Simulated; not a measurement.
**Run report: Eu₃LuPd₁₂B₄, geometry relaxation (part 1 of 3)**

Eu₃LuPd₁₂B₄ (20 atoms in the cell), computed with DFT PBE, scalar-relativistic, plane waves, PAW.

The run did not end well. It belongs to a series of runs on one base structure; here: 3 Eu, 1 Lu on the 4 sites of Eu, cell and atoms relaxed. Figures and captions count atoms from 1; the log counts them from 0 in places.

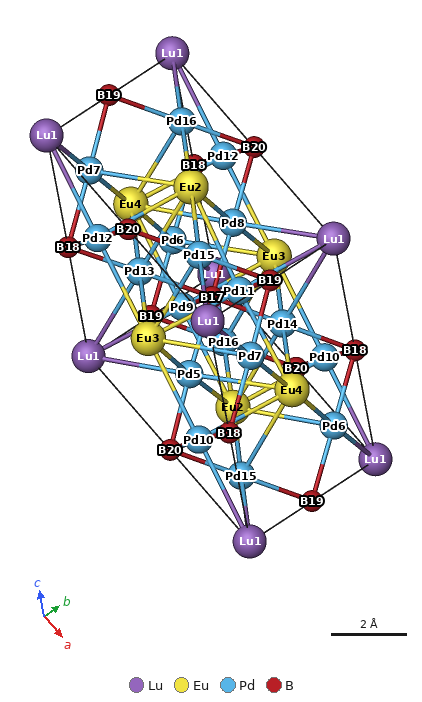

The structure as given in the input (ball-and-stick view of the cell of the calculation, seen slightly off an axis; atoms are numbered from 1 in the order of the input). An atom can appear more than once, as a periodic image.

### Input
```yaml
crystal:
  lattice:
    - [-4.3437390726, 4.3437390726, 4.3437390726]
    - [4.3437390726, -4.3437390726, 4.3437390726]
    - [4.3437390726, 4.3437390726, -4.3437390726]
  atoms:
    - { symbol: Lu, position: [0.0002294976, -0.0021246719, 0.0037068536] }
    - { symbol: Eu, position: [0.5017193725, 0.5042969341, 0.0037524554], spin: 6.0 }
    - { symbol: Eu, position: [0.4977904388, 0.0020525419, 0.5004047109], spin: 6.0 }
    - { symbol: Eu, position: [-0.0009544759, 0.502830721, 0.5028443477], spin: 6.0 }
    - { symbol: Pd, position: [0.4948505971, 0.2464822139, 0.2447944321] }
    - { symbol: Pd, position: [-5.96435e-05, 0.7482653955, 0.2493112391] }
    - { symbol: Pd, position: [0.0007309547, 0.2526197917, 0.7504602128] }
    - { symbol: Pd, position: [0.5042258386, 0.749107799, 0.7519540306] }
    - { symbol: Pd, position: [0.2507535477, 0.5029092771, 0.2505656437] }
    - { symbol: Pd, position: [0.7480898361, 0.0003942939, 0.2527482129] }
    - { symbol: Pd, position: [0.7429121877, 0.4903794698, 0.7404664419] }
    - { symbol: Pd, position: [0.2474730597, 0.0005406734, 0.7455185047] }
    - { symbol: Pd, position: [0.2505916174, 0.2501246541, 0.5037509494] }
    - { symbol: Pd, position: [0.7483144106, 0.7483375499, 0.4998351529] }
    - { symbol: Pd, position: [0.7505103623, 0.2495693251, -0.0010832427] }
    - { symbol: Pd, position: [0.2511137042, 0.7493400457, -0.0017837836] }
    - { symbol: B, position: [0.5025649901, 0.5037011244, 0.5059938459] }
    - { symbol: B, position: [0.0014498335, -0.0009206016, 0.4977863205] }
    - { symbol: B, position: [-0.0027804339, 0.4958589485, -0.0011892689] }
    - { symbol: B, position: [0.5043716765, 0.0015550455, 0.0007206316] }
basis:
  ecutwfc: 420
kpoints:
  mp_grid: { grid: [4, 4, 4] }
hamiltonian:
  xc: pbe
scf:
  occupations: { method: gaussian, width: 0.05 }
  lower_state_search: "off"
output:
  forces: true
  stress: true
  eigenvalues: true
  populations: true
  hubbard: { sites: [{ species: Eu, l: f }] }
  write_density: true
  write_potential: true
  elf: true
  volumetric_format: npy
magnetization:
  spin_polarized: true
relax:
  adjacent_minimum: "off"
  f_tol: 0.03
  max_steps: 45
  cell: { stress_tol: 0.2 }
checkpoint:
  read: start.run
  write: ck
  compress: false
  write_wavefunctions: false
  write_every: 100000
```

Hardware: 8 threads of Intel Xeon (Granite Rapids), 32 GiB of memory available, shared host.

Launched with:
```bash
dft run input.yaml --threads 8 --pin off --max-ram 14336MiB --backend cpu --events-out ev --progress --plain --runs-dir out
```

### Output
```
Lu: projections on atomic orbitals take those of the free atom [Kr 4d10] 4f14 5s2 5p6 5d1 6s2, of charge +0.00 (hamiltonian.pseudopotentials.projection_atoms); the dataset's partial waves leave at most 5.1e-5 of an orbital's norm unspanned inside its sphere
Eu: projections on atomic orbitals take those of the free atom [Kr 4d10] 4f7 5s2 5p6 5d0 6s2, of charge +0.00 (hamiltonian.pseudopotentials.projection_atoms); the dataset's partial waves leave at most 1.0e-3 of an orbital's norm unspanned inside its sphere
Engine: dft, x86_64-unknown-linux-gnu
Pseudopotentials: kind: paw
Pseudopotential: Lu, paw, valence charge 25, recommended cutoff 420 eV (normal), Lu.paw
Pseudopotential: Eu, paw, valence charge 17, recommended cutoff 420 eV (normal), Eu.paw
Pseudopotential: Pd, paw, valence charge 18, recommended cutoff 420 eV (normal), Pd.paw
Pseudopotential: B, paw, valence charge 3, recommended cutoff 420 eV (normal), B.paw
Functional definition: PBE
  parameter kappa = 0.804
  parameter beta = 0.06672455060314922
  exchange = pbe_x(kappa = kappa, mu = beta*pi^2/3)
  correlation = pbe_c(beta = beta)
Crystal: 20 atoms, lattice volume = 327.832 Å³
Basis set: ecut = 420 eV, 6459 PW (Γ), exchange–correlation on 108×108×108 points (8 copies of the dense FFT grid, shifted against one another)
Bands: 194, of which v1, the nominal top of the filled ones, is band 152 counted from 1 (151 counted from 0)
Symmetry: 1 space group operations
Space group: P1 (ITA 1), of the structure as read, at distance tolerance 6.9e-5 Å
Magnetic group: BNS 1.1 (UNI 1), of the structure as read, at distance tolerance 6.9e-5 Å
k-points: 36 of 64 (time reversal used)
Non-local potential: Lu, projectors of the file, l = 0: 3, l = 1: 2, l = 2: 2, l = 3: 3
Non-local potential: Eu, projectors of the file, l = 0: 3, l = 1: 2, l = 2: 2, l = 3: 3
Non-local potential: Pd, projectors of the file, l = 0: 2, l = 1: 2, l = 2: 2, l = 3: 1
Non-local potential: B, projectors of the file, l = 0: 2, l = 1: 2, l = 2: 1
PAW form: soft (Blöchl's): semilocal exchange-correlation on the pseudo side does not see the compensation charge
PAW one-centre angular grid: Lu, 590 points (default); XC on 64 Gauss nodes
PAW one-centre angular grid: Eu, 590 points (default); XC on 64 Gauss nodes
PAW one-centre angular grid: Pd, 590 points (default); XC on 64 Gauss nodes
PAW one-centre angular grid: B, 110 points (default); XC on 64 Gauss nodes
Initial density: read from a saved state, or passed on in memory by an earlier SCF of this step, an earlier step, the calling program or the single point that the run made first
Stability of the state it starts from, as read at its close in the collinear treatment: not read negative (Ritz values of 1 − χ₀K, real part plus size of imaginary part, from 0.72 to 0.84, by its mixing steps under no symmetry); its run was given moments
Starting moments: Σ|m| = 18 μB on 3 of 20 sites; this step starts from the density that it was given
Initial wavefunctions: pseudopotential atomic-orbital guess
Functional: x = pbe(κ = 0.804, μ = 0.2195149727645171), c = pbe(β = 0.06672455060314922)
iter 1 solved again at ethr=1.90e-3 eV; its pass at ethr=3.10e-3 eV (dr2=5.77e0 eV) is discarded
SCF iter   1: F=—  HF=-125341.113957 eV  |F-HF|=—  |Δ(HF+E_count)|=         —  Δρ=3.78e-2 (↑3.78e-2 ↓1.05e-2)  dr2=5.78e0  dr2_m=1.03e0  M=21.493 μB ∫|m|=21.642 μB  β_m=0.30  ethr=1.90e-3  ⟨swp⟩=1.1  Hψ=71612  notcnv=0
preconditioner: auto → Kerker (q_TF=auto, 2.694 Å⁻¹)  [metal: Δε(μ)=0.002 eV  Ē_g=9.012 eV  σ=0.050 eV  W_gap=0.03  n_scr=86 (ndim 8)  ℏωp=29.0 eV  f_vac=0.000  D(μ)=19.50/eV (n_scr^D=200)]
spin=Collinear: Kerker preconditioning applied to the charge; magnetization (m = ρ↑ − ρ↓) channel mixes plain (no charge-response kernel on spin).
SCF iter   2: F=—  HF=-125341.432102 eV  |F-HF|=—  |Δ(HF+E_count)|=   3.18e-1  Δρ=1.09e-1 (↑1.09e-1 ↓1.58e-2)  dr2=4.80e1  dr2_m=8.83e0  M=16.656 μB ∫|m|=17.174 μB  β_m=0.15  ethr=1.90e-3  ⟨swp⟩=4.9  Hψ=30673  notcnv=0  defer=47  recentre
SCF iter   3: F=—  HF=-125340.721477 eV  |F-HF|=—  |Δ(HF+E_count)|=   7.11e-1  Δρ=3.22e-2 (↑3.22e-2 ↓6.80e-3)  dr2=3.92e0  dr2_m=7.72e-1  M=21.359 μB ∫|m|=21.540 μB  β_m=0.11  ethr=1.90e-3  ⟨swp⟩=2.8  Hψ=26628  notcnv=0  defer=1817
SCF iter   4: F=—  HF=-125340.424442 eV  |F-HF|=—  |Δ(HF+E_count)|=   2.97e-1  Δρ=2.15e-2 (↑2.15e-2 ↓4.69e-3)  dr2=1.86e0  dr2_m=3.38e-1  M=20.964 μB ∫|m|=21.242 μB  β_m=0.24  ethr=1.29e-3  ⟨swp⟩=3.6  Hψ=21195  notcnv=0  defer=1805
SCF iter   5: F=—  HF=-125340.525915 eV  |F-HF|=—  |Δ(HF+E_count)|=   1.01e-1  Δρ=8.90e-2 (↑8.90e-2 ↓5.86e-3)  dr2=3.24e1  dr2_m=5.95e0  M=19.049 μB ∫|m|=19.397 μB  β_m=0.12  ethr=6.11e-4  ⟨swp⟩=3.0  Hψ=23044  notcnv=0  defer=1981  recentre
SCF iter   6: F=—  HF=-125340.393742 eV  |F-HF|=—  |Δ(HF+E_count)|=   1.32e-1  Δρ=6.61e-2 (↑6.61e-2 ↓4.79e-3)  dr2=1.79e1  dr2_m=3.29e0  M=19.390 μB ∫|m|=19.753 μB  β_m=0.16  ethr=6.11e-4  ⟨swp⟩=3.1  Hψ=21646  notcnv=0  defer=2002
SCF iter   7: F=—  HF=-125340.305341 eV  |F-HF|=—  |Δ(HF+E_count)|=   8.84e-2  Δρ=2.04e-2 (↑2.04e-2 ↓2.95e-3)  dr2=1.66e0  dr2_m=3.16e-1  M=19.839 μB ∫|m|=20.305 μB  β_m=0.17  ethr=6.11e-4  ⟨swp⟩=3.2  Hψ=13458  notcnv=0  defer=1987
SCF iter   8: F=—  HF=-125340.309529 eV  |F-HF|=—  |Δ(HF+E_count)|=   4.19e-3  Δρ=1.48e-2 (↑1.48e-2 ↓1.92e-3)  dr2=8.57e-1  dr2_m=1.61e-1  M=20.684 μB ∫|m|=21.050 μB  β_m=0.59  ethr=5.45e-4  ⟨swp⟩=3.4  Hψ=17335  notcnv=0  defer=1987
SCF iter   9: F=—  HF=-125340.280587 eV  |F-HF|=—  |Δ(HF+E_count)|=   2.89e-2  Δρ=1.31e-2 (↑1.31e-2 ↓8.61e-4)  dr2=6.95e-1  dr2_m=1.30e-1  M=20.212 μB ∫|m|=20.674 μB  β_m=0.79  ethr=2.82e-4  ⟨swp⟩=2.8  Hψ=22445  notcnv=0  defer=1998
SCF iter  10: F=—  HF=-125340.284681 eV  |F-HF|=—  |Δ(HF+E_count)|=   4.09e-3  Δρ=1.85e-2 (↑1.85e-2 ↓1.03e-3)  dr2=1.37e0  dr2_m=2.56e-1  M=19.872 μB ∫|m|=20.422 μB  β_m=0.59  ethr=2.29e-4  ⟨swp⟩=3.2  Hψ=14727  notcnv=0  defer=1998
SCF iter  11: F=—  HF=-125340.272278 eV  |F-HF|=—  |Δ(HF+E_count)|=   1.24e-2  Δρ=1.17e-2 (↑1.17e-2 ↓7.31e-4)  dr2=5.63e-1  dr2_m=1.03e-1  M=19.934 μB ∫|m|=20.507 μB  β_m=0.45  ethr=2.29e-4  ⟨swp⟩=2.6  Hψ=13367  notcnv=0  defer=2004
SCF iter  12: F=—  HF=-125340.265498 eV  |F-HF|=—  |Δ(HF+E_count)|=   6.78e-3  Δρ=4.80e-3 (↑4.80e-3 ↓4.04e-4)  dr2=9.55e-2  dr2_m=1.72e-2  M=20.035 μB ∫|m|=20.607 μB  β_m=0.34  ethr=1.85e-4  ⟨swp⟩=2.3  Hψ=14257  notcnv=0  defer=2000
SCF iter  13: F=—  HF=-125340.263720 eV  |F-HF|=—  |Δ(HF+E_count)|=   1.78e-3  Δρ=1.56e-3 (↑1.56e-3 ↓1.31e-4)  dr2=1.09e-2  dr2_m=1.81e-3  M=20.140 μB ∫|m|=20.696 μB  β_m=0.33  ethr=3.14e-5  ⟨swp⟩=2.0  Hψ=19155  notcnv=0  defer=1998
SCF iter  14: F=—  HF=-125340.263681 eV  |F-HF|=—  |Δ(HF+E_count)|=   3.91e-5  Δρ=1.55e-3 (↑1.55e-3 ↓1.55e-4)  dr2=1.06e-2  dr2_m=1.79e-3  M=20.116 μB ∫|m|=20.676 μB  β_m=0.29  ethr=3.57e-6  ⟨swp⟩=2.1  Hψ=18019  notcnv=0  defer=1990
SCF iter  15: F=—  HF=-125340.263864 eV  |F-HF|=—  |Δ(HF+E_count)|=   1.83e-4  Δρ=2.29e-3 (↑2.29e-3 ↓6.38e-5)  dr2=2.16e-2  dr2_m=3.97e-3  M=20.165 μB ∫|m|=20.715 μB  β_m=0.17  ethr=3.47e-6  ⟨swp⟩=1.6  Hψ=12866  notcnv=0  defer=1990
SCF iter  16: F=—  HF=-125340.263521 eV  |F-HF|=—  |Δ(HF+E_count)|=   3.43e-4  Δρ=2.10e-4 (↑2.10e-4 ↓5.00e-5)  dr2=2.38e-4  dr2_m=2.76e-5  M=20.153 μB ∫|m|=20.708 μB  β_m=0.28  ethr=3.47e-6  ⟨swp⟩=1.6  Hψ=12411  notcnv=0  defer=1990
SCF iter  17: F=—  HF=-125340.263534 eV  |F-HF|=—  |Δ(HF+E_count)|=   1.25e-5  Δρ=3.08e-4 (↑3.08e-4 ↓4.18e-5)  dr2=3.15e-4  dr2_m=7.57e-5  M=20.165 μB ∫|m|=20.718 μB  β_m=0.28  ethr=7.83e-8  ⟨swp⟩=2.0  Hψ=18008  notcnv=0  defer=1990
SCF iter  18: F=—  HF=-125340.263533 eV  |F-HF|=—  |Δ(HF+E_count)|=   5.35e-7  Δρ=2.74e-4 (↑2.74e-4 ↓2.40e-5)  dr2=2.84e-4  dr2_m=5.51e-5  M=20.153 μB ∫|m|=20.709 μB  β_m=0.21  ethr=7.83e-8  ⟨swp⟩=2.0  Hψ=15830  notcnv=0  defer=1990
SCF iter  19: F=—  HF=-125340.263529 eV  |F-HF|=—  |Δ(HF+E_count)|=   4.40e-6  Δρ=6.20e-5 (↑6.20e-5 ↓1.69e-5)  dr2=1.55e-5  dr2_m=3.05e-6  M=20.159 μB ∫|m|=20.713 μB  β_m=0.25  ethr=7.83e-8  ⟨swp⟩=2.0  Hψ=12788  notcnv=0  defer=1990
SCF iter  20: F=—  HF=-125340.263298 eV  |F-HF|=—  |Δ(HF+E_count)|=   2.31e-4  Δρ=7.97e-5 (↑7.97e-5 ↓7.54e-6)  dr2=2.65e-5  dr2_m=4.75e-6  M=20.158 μB ∫|m|=20.712 μB  β_m=0.25  ethr=5.08e-9  ⟨swp⟩=2.2  Hψ=19670  notcnv=0  defer=1990
SCF iter  21: F=—  HF=-125340.263298 eV  |F-HF|=—  |Δ(HF+E_count)|=   3.87e-7  Δρ=9.39e-6 (↑9.39e-6 ↓4.94e-6)  dr2=6.50e-7  dr2_m=4.89e-8  M=20.158 μB ∫|m|=20.712 μB  β_m=0.38  ethr=5.08e-9  ⟨swp⟩=1.2  Hψ=12007  notcnv=0  defer=1990
SCF iter  22: F=—  HF=-125340.263298 eV  |F-HF|=—  |Δ(HF+E_count)|=   1.63e-8  Δρ=2.02e-5 (↑2.02e-5 ↓3.28e-6)  dr2=1.39e-6  dr2_m=3.32e-7  M=20.157 μB ∫|m|=20.712 μB  β_m=0.38  ethr=2.14e-10  ⟨swp⟩=2.0  Hψ=20555  notcnv=0  defer=1990
SCF iter  23: F=—  HF=-125340.263298 eV  |F-HF|=—  |Δ(HF+E_count)|=   1.30e-8  Δρ=1.84e-5 (↑1.84e-5 ↓1.68e-6)  dr2=1.31e-6  dr2_m=2.64e-7  M=20.157 μB ∫|m|=20.712 μB  β_m=0.29  ethr=2.14e-10  ⟨swp⟩=2.0  Hψ=16398  notcnv=0  defer=1990
SCF iter  24: F=—  HF=-125340.263298 eV  |F-HF|=—  |Δ(HF+E_count)|=   1.57e-8  Δρ=9.71e-6 (↑9.71e-6 ↓9.42e-7)  dr2=3.66e-7  dr2_m=7.27e-8  M=20.158 μB ∫|m|=20.712 μB  β_m=0.49  ethr=2.14e-10  ⟨swp⟩=1.2  Hψ=12003  notcnv=0  defer=1990
SCF iter  25: F=—  HF=-125340.263298 eV  |F-HF|=—  |Δ(HF+E_count)|=   3.62e-9  Δρ=8.39e-6 (↑8.39e-6 ↓7.12e-7)  dr2=2.97e-7  dr2_m=5.19e-8  M=20.157 μB ∫|m|=20.712 μB  β_m=0.34  ethr=1.20e-10  ⟨swp⟩=1.4  Hψ=12182  notcnv=0  defer=1990
SCF iter  26: F=-125340.263298 eV  HF=-125340.263298 eV  |F-HF|=2.79e-8  |Δ(HF+E_count)|=   4.93e-9  Δρ=2.76e-6 (↑2.76e-6 ↓2.62e-7)  dr2=2.77e-8  dr2_m=6.03e-9  M=20.158 μB ∫|m|=20.712 μB  ethr=3.29e-11  ⟨swp⟩=15.6  Hψ=118800  notcnv=0
SCF 1 converged in 26 iterations: F = -125340.263298 eV  dr2 = 2.77e-8
  greatest PAW one-centre occupation: 1.000 electrons in one spin orbital (limit 2), on the Eu atom at site 3 (counted from 0), in its partial waves of l = 0
relax step   1: F+E_penalty+E_count = -125340.26329756 eV  Δ(F+E_penalty+E_count) = +0.000e0 eV  max|allowed force component| = 4.174e-1 eV/Å  Δτ_max = 0.0000 Å  P = +0.039 GPa  Ω = 327.832 Å³  (26 SCF iters, dr2 threshold 1.00e-7 eV, accepted)
Crystal: 20 atoms, lattice volume = 327.562 Å³
Initial density: handed on by an earlier stage of this run
Initial wavefunctions: those handed on with the density
iter 1 solved again at ethr=2.68e-4 eV; its pass at ethr=3.10e-3 eV (dr2=8.16e-1 eV) is discarded
```

Cost: the PBE cell relaxation behind this (20 atoms in its input) was stopped at its time limit after 3.6 min of wall time on 8 threads of Intel Xeon 6975P-C (Granite Rapids). The machine was shared, so the time is rough. The program was a development build.
